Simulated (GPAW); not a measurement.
## Property calculation of CH3AlS

The run: property calculation of CH3AlS. Method and program: PBE/real-space grid, RKS, dispersion TS, scalar-relativistic datasets (GPAW 26.7.0).

The geometry comes from this level: GFN2-xTB. Figures and captions count atoms from 1; the log counts them from 0 in places.

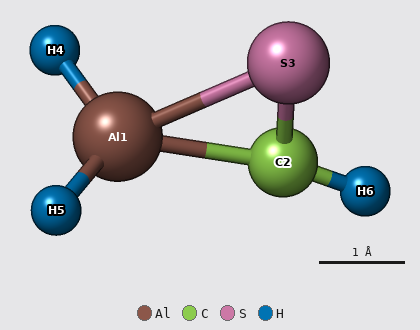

Figure 1. The structure as given in the input (ball-and-stick view, seen at a tilt; atoms are numbered from 1 in the order of the input). Sticks mark near contacts. Bond lengths as drawn: Al–C 2.00 Å, Al–H 1.54 Å, Al–S 2.36 Å, C–H 1.09 Å and C–S 1.67 Å.

Input file (ch3als_sp.py)
```python
import numpy as np
from ase import Atoms
from ase.calculators.vdwcorrection import vdWTkatchenko09prl
from ase.units import Bohr, Debye
from gpaw import FD, GPAW
from gpaw.analyse.hirshfeld import HirshfeldPartitioning
from gpaw.analyse.vdwradii import vdWradii
from gpaw.mpi import world

positions_bohr = np.array(
              [[ -1.236486,   0.116369,  -1.176430],
               [  1.526011,   0.741850,   1.336055],
               [  1.288226,  -2.391486,   1.519189],
               [ -3.995713,   0.236820,  -0.281418],
               [ -0.538251,  -0.268530,  -3.966403],
               [  2.956193,   1.564977,   2.569007]])
atoms = Atoms(['Al', 'C', 'S', 'H', 'H', 'H'], positions=positions_bohr * Bohr)
atoms.center(vacuum=5.0)

calc = GPAW(mode=FD(nn=2), legacy_gpaw=True, maxiter=80, xc='PBE', h=0.16, txt='-')
atoms.calc = vdWTkatchenko09prl(HirshfeldPartitioning(calc), vdWradii(atoms.get_chemical_symbols(), 'PBE', world=world))

energy = atoms.get_potential_energy()
print(f'Energy: {energy:.5f} eV')
forces = atoms.get_forces()
print('Forces (eV/Ang)')
for symbol, f in zip(atoms.symbols, forces):
    print(f'{symbol:2} {f[0]:9.4f} {f[1]:9.4f} {f[2]:9.4f}')
dipole = calc.get_dipole_moment(atoms) / Debye
print(f'Dipole: {np.linalg.norm(dipole):.3f} D')
homo, lumo = calc.get_homo_lumo()
print(f'HOMO = {homo:.3f} eV')
print(f'LUMO: {lumo:.3f} eV')
print(f'Gap: {lumo - homo:.3f} eV')
```

Hardware: 1 thread of Intel Xeon (Granite Rapids), 64 GiB of memory available, shared host.

Run as:
```bash
python ch3als_sp.py
```

Log
```
___ ___ ___ _ _ _
 |   |   |_  | | | |
 | | | | | . | | | |
 |__ |  _|___|_____|  26.7.0
 |___|_|

units:  Angstrom and eV
cores:  1
OpenMP: False

Versions:
  Python: 3.12.14
  ASE:    3.29.0
  Numpy:  2.5.5
  Scipy:  1.18.1
  Libxc:  7.0.0

        _gpaw.cpython-312-x86_64-linux-gnu.so

Input parameters:
  h: 0.16
  maxiter: 80
  mode: {name: fd,
         nn: 2}
  xc: PBE

System changes: positions, numbers, cell, pbc, initial_charges, initial_magmoms

Initialize ...

species:
  Al:
    name:    Aluminium
    Z:       13.0
    valence: 3
    core:    10
    charge:  0.0  # [|e|]
    file:    Al.PBE.gz
    compensation charges:
      type: gauss
      rc: 0.34  # [Å]
      lmax: 2
    cutoffs:
      filter: 1.91  # [Å]
      core: 2.36  # [Å]
    projectors
    | kind |    occ | energy [eV] | rcut [Å] |
    |------|--------|-------------|----------|
    |   3s |  2.000 |      -7.753 |    1.085 |
    |   3p |  1.000 |      -2.712 |    1.085 |
    |    s |        |      19.459 |    1.085 |
    |    p |        |      24.499 |    1.085 |
    |    d |        |       0.000 |    1.085 |

    Using partial waves for Al as LCAO basis

  C:
    name:    Carbon
    Z:       6.0
    valence: 4
    core:    2
    charge:  0.0  # [|e|]
    file:    C.PBE.gz
    compensation charges:
      type: gauss
      rc: 0.20  # [Å]
      lmax: 2
    cutoffs:
      filter: 1.14  # [Å]
      core: 1.14  # [Å]
    projectors
    | kind |    occ | energy [eV] | rcut [Å] |
    |------|--------|-------------|----------|
    |   2s |  2.000 |     -13.751 |    0.635 |
    |   2p |  2.000 |      -5.284 |    0.635 |
    |    s |        |      13.461 |    0.635 |
    |    p |        |      21.927 |    0.635 |
    |    d |        |       0.000 |    0.635 |

    Using partial waves for C as LCAO basis

  S:
    name:    Sulfur
    Z:       16.0
    valence: 6
    core:    10
    charge:  0.0  # [|e|]
    file:    S.PBE.gz
    compensation charges:
      type: gauss
      rc: 0.24  # [Å]
      lmax: 2
    cutoffs:
      filter: 1.77  # [Å]
      core: 1.66  # [Å]
    projectors
    | kind |    occ | energy [eV] | rcut [Å] |
    |------|--------|-------------|----------|
    |   3s |  2.000 |     -17.254 |    0.974 |
    |   3p |  4.000 |      -7.008 |    0.979 |
    |    s |        |       9.957 |    0.974 |
    |    p |        |      20.203 |    0.979 |
    |    d |        |       0.000 |    0.900 |

    Using partial waves for S as LCAO basis

  H:
    name:    Hydrogen
    Z:       1.0
    valence: 1
    core:    0
    charge:  0.0  # [|e|]
    file:    H.PBE.gz
    compensation charges:
      type: gauss
      rc: 0.15  # [Å]
      lmax: 2
    cutoffs:
      filter: 0.85  # [Å]
      core: 0.53  # [Å]
    projectors
    | kind |    occ | energy [eV] | rcut [Å] |
    |------|--------|-------------|----------|
    |   1s |  1.000 |      -6.494 |    0.476 |
    |    s |        |      20.717 |    0.476 |
    |    p |        |       0.000 |    0.476 |

    Using partial waves for H as LCAO basis

Reference energy: -18526.141765  # eV

Spin-paired calculation

Convergence criteria:
 Maximum [total energy] change in last 3 cyles: 0.0005 eV / valence electron
 Maximum integral of absolute [dens]ity change: 0.0001 electrons / valence electron
 Maximum integral of absolute [eigenst]ate change: 4e-08 eV^2 / valence electron
 Maximum number of scf [iter]ations: 80
 (Square brackets indicate name in SCF output, whereas a 'c' in
 the SCF output indicates the quantity has converged.)

Symmetries present (total): 1

  ( 1  0  0)
  ( 0  1  0)
  ( 0  0  1)

1 k-point (Gamma)
1 k-point in the irreducible part of the Brillouin zone
       k-points in crystal coordinates                weights
   0:     0.00000000    0.00000000    0.00000000          1/1

Wave functions: Uniform real-space grid
  Kinetic energy operator: 6*2+1=13 point O(h^4) finite-difference Laplacian
  ScaLapack parameters: grid=1x1, blocksize=None
  Wavefunction extrapolation:
    Improved wavefunction reuse through dual PAW basis

Occupation numbers: # Zero width

Eigensolver
   Davidson(niter=2)

Densities:
  Coarse grid: 84*76*84 grid
  Fine grid: 168*152*168 grid
  Total Charge: 0.000000

Density mixing:
  Method: separate
  Backend: msr1
  Linear mixing parameter: 0.05
  old densities: 10
  Width of damping distribution: 1.1
  Damping of long wavelength oscillations: 1  # (no daming)

Hamiltonian:
  XC and Coulomb potentials evaluated on a 168*152*168 grid
  Using the PBE Exchange-Correlation functional
  Interpolation: tri-quintic (5. degree polynomial)
  Poisson solver: FastPoissonSolver using
    Stencil: 6*3+1=19 point O(h^6) finite-difference Laplacian
    FFT axes: []
    FST axes: [np.int64(1), np.int64(0), np.int64(2)]

XC parameters: PBE with 2 nearest neighbor stencil

Memory estimate:
  Process memory now: 559.22 MiB
  Calculator: 396.40 MiB
    Density: 195.65 MiB
      Arrays: 104.27 MiB
      Localized functions: 12.54 MiB
      Mixer: 78.84 MiB
    Hamiltonian: 69.17 MiB
      Arrays: 68.20 MiB
      XC: 0.00 MiB
      Poisson: 0.00 MiB
      vbar: 0.97 MiB
    Wavefunctions: 131.57 MiB
      Arrays psit_nG: 55.19 MiB
      Eigensolver: 74.91 MiB
      Projections: 0.01 MiB
      Projectors: 1.47 MiB

Total number of cores used: 1

Number of atoms: 6
Number of atomic orbitals: 15
Number of bands in calculation: 14
Number of valence electrons: 16
Bands to converge: occupied

... initialized

Initializing position-dependent things.

Density initialized from atomic densities
Creating initial wave functions:
  14 bands from LCAO basis set

        .---------------------------------.
       /|                                 |
      / |                                 |
     /  |                                 |
    /   |                                 |
   /    |                                 |
  /     |                                 |
 *      |                                 |
 |      |                                 |
 |      |                  H              |
 |      |                C                |
 |      |              S                  |
 |      |        H   Al                   |
 |      |                                 |
 |      |             H                   |
 |      |                                 |
 |      |                                 |
 |      .---------------------------------.
 |     /                                 /
 |    /                                 /
 |   /                                 /
 |  /                                 /
 | /                                 /
 |/                                 /
 *---------------------------------*

Atomic positions and initial magnetic moments

Positions:
   0 Al     6.460120    6.327100    6.476390    ( 0.0000,  0.0000,  0.0000)
   1 C      7.921971    6.658090    7.805940    ( 0.0000,  0.0000,  0.0000)
   2 S      7.796140    5.000000    7.902850    ( 0.0000,  0.0000,  0.0000)
   3 H      5.000000    6.390840    6.950010    ( 0.0000,  0.0000,  0.0000)
   4 H      6.829610    6.123420    5.000000    ( 0.0000,  0.0000,  0.0000)
   5 H      8.678790    7.093670    8.458390    ( 0.0000,  0.0000,  0.0000)

Unit cell:
           periodic     x           y           z      points  spacing
  1. axis:    no    13.678790    0.000000    0.000000    84     0.1628
  2. axis:    no     0.000000   12.093670    0.000000    76     0.1591
  3. axis:    no     0.000000    0.000000   13.458390    84     0.1602

  Lengths:  13.678790  12.093670  13.458390
  Angles:   90.000000  90.000000  90.000000

Effective grid spacing dv^(1/3) = 0.1607

iter:   1 00:00:06   -27.618618
iter:   2 00:00:08   -27.148517   +0.09  -0.61
iter:   3 00:00:10   -25.183704   +0.52  -0.65
iter:   4 00:00:12   -25.073458   +0.04  -1.10
iter:   5 00:00:14   -25.065289   -0.48  -1.51
iter:   6 00:00:16   -25.060195   -0.91  -1.83
iter:   7 00:00:18   -25.056896   -1.80  -2.15
iter:   8 00:00:21   -25.057060c  -2.30  -2.75
iter:   9 00:00:23   -25.057096c  -3.17  -3.13
iter:  10 00:00:24   -25.057096c  -3.34  -3.34
iter:  11 00:00:27   -25.057097c  -4.08  -3.67
iter:  12 00:00:29   -25.057096c  -4.41  -3.90
iter:  13 00:00:31   -25.057097c  -4.95  -4.32c
iter:  14 00:00:33   -25.057097c  -5.44  -4.44c
iter:  15 00:00:35   -25.057097c  -5.71  -4.72c
iter:  16 00:00:37   -25.057097c  -6.14  -4.75c
iter:  17 00:00:39   -25.057097c  -6.61  -4.65c
iter:  18 00:00:41   -25.057097c  -6.88  -5.49c
iter:  19 00:00:43   -25.057097c  -7.46c -5.40c

Converged after 19 iterations.

Dipole moment: (0.266679, 0.085711, 0.237875) |e|*Ang

Energy contributions relative to reference atoms: (reference = -18526.141765)

Kinetic:        +29.971194
Potential:      -31.054015
External:        +0.000000
XC:             -24.146549
Entropy (-ST):   +0.000000
Local:           +0.172272
SIC:             +0.000000
--------------------------
Free energy:    -25.057097
Extrapolated:   -25.057097

 Band  Eigenvalues  Occupancy
    0    -20.52469    2.00000
    1    -14.63516    2.00000
    2    -11.60006    2.00000
    3     -9.69341    2.00000
    4     -8.84977    2.00000
    5     -8.02425    2.00000
    6     -6.88660    2.00000
    7     -6.27069    2.00000
    8     -4.14976    0.00000
    9     -1.07587    0.00000
   10     -0.67952    0.00000
   11      0.22107    0.00000
   12      0.38567    0.00000
   13      1.38370    0.00000

Fermi level: -5.21022

Gap: 2.121 eV
Transition (v -> c):
  (s=0, k=0, n=7, [0.00, 0.00, 0.00]) -> (s=0, k=0, n=8, [0.00, 0.00, 0.00])
No difference between direct/indirect transitions

Forces in eV/Ang:
  0 Al    0.50387    0.07344    0.48228
  1 C    -0.28351   -0.74340   -0.18664
  2 S     0.12323    0.04637    0.14228
  3 H    -0.71273    0.16816    0.33280
  4 H     0.31116    0.02608   -0.76240
  5 H     0.04946    0.40472   -0.00124

vdWTkatchenko09prl
vdW correction: -0.02307437871308292
Energy:         -25.08017140212349

Forces in eV/Ang:
  0 Al    0.49410    0.07068    0.47348
  1 C    -0.27442   -0.74150   -0.17837
  2 S     0.13200    0.03914    0.15155
  3 H    -0.72794    0.17131    0.33206
  4 H     0.30968    0.02728   -0.77796
  5 H     0.05805    0.40847    0.00633
Energy: -25.08017 eV
Forces (eV/Ang)
Al    0.4941    0.0707    0.4735
C    -0.2744   -0.7415   -0.1784
S     0.1320    0.0391    0.1516
H    -0.7279    0.1713    0.3321
H     0.3097    0.0273   -0.7780
H     0.0580    0.4085    0.0063
Dipole: 1.765 D
HOMO = -6.271 eV
LUMO: -4.150 eV
Gap: 2.121 eV
```

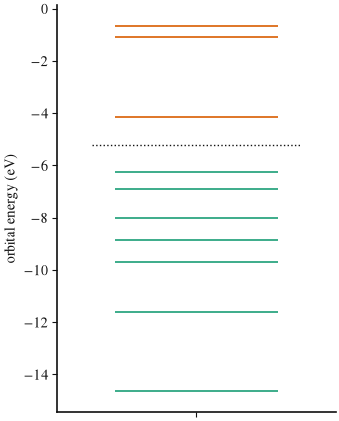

Figure 2. Orbital energies near the frontier; the dotted line parts filled from empty levels, and levels within 0.02 eV of each other stand side by side. Highest filled −6.27 eV, lowest empty −4.15 eV, 2.12 eV apart.

Results in brief

- outcome: converged
- energy relative to the program's reference atoms: −25.0802 eV
- dispersion energy: −0.000848 hartree
- largest force: 0.838 eV/Å
- HOMO: −6.27 eV
- LUMO: −4.15 eV
- dipole moment: 1.77 D
- wall time: 49 s
- peak memory: 1.2 GiB

Settings chosen away from the usual ones: nn set to 2.
